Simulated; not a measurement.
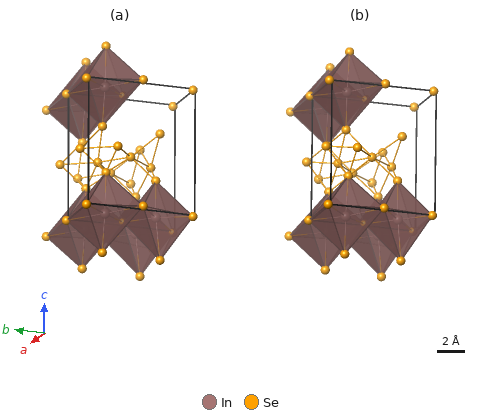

The structure of a crystal of InSe$_{5}$ (a generated structure, set up in P1) (coarse preliminary run) before (left) and after (right) a relaxation, at one scale.

A polyhedral model of the cell of the calculation, repeated 2 × 1 × 1 with one cell outlined, seen from a free direction.

Method: DFT PBE, scalar-relativistic, plane waves, PAW. Settings: plane-wave cutoff 420 eV; k-point mesh 6 × 4 × 2; occupations gaussian; smearing width 0.2 eV; no spin polarisation; cell and atoms relaxed; force threshold 0.025 eV/Å; at most 60 steps.

Describe what moved and what it gained.

The run was cut off at its time limit before the relaxation converged, so the last structure is only a point on the way. Over 2 geometry steps the energy falls by 0.873 eV per cell of the calculation. Largest force component: 0.96 eV/Å at the start, 0.46 eV/Å at the end. Pressure: −1.32 GPa at the start and 0.30 GPa at the end. A Se atom moves most relative to the cell: 0.39 Å along [−2 −1 2]. By element the largest moves are Se 0.39 Å, In 0.21 Å. The drawn cell changes as follows: a 4.256 → 4.212 Å (−1.0 %), b 8.517 → 8.359 Å (−1.9 %), c 9.853 → 9.708 Å (−1.5 %), α 90.1° → 91.3°, β 90.4° → 90.1°, γ 90.8° → 91.6°; the volume changes by −4.4 %. Some distances before and after: Se–Se 3.016 → 2.560 Å, Se–Se 3.119 → 2.824 Å, Se–Se 2.935 → 2.653 Å, Se–Se 2.811 → 2.602 Å. Bond angles that change, for instance: Se–Se–Se 105.1° → 90.3°, Se–Se–Se 71.6° → 57.3°, Se–Se–Se 176.7° → 163.0°. The space group stays P1 (No. 1). The run took 9 min on 1 thread of Arm Neoverse V1, on a shared host, peak memory 1.1 GiB.

Limits of the set-up: layers or molecules are held without a dispersion correction, so their spacing is unreliable.
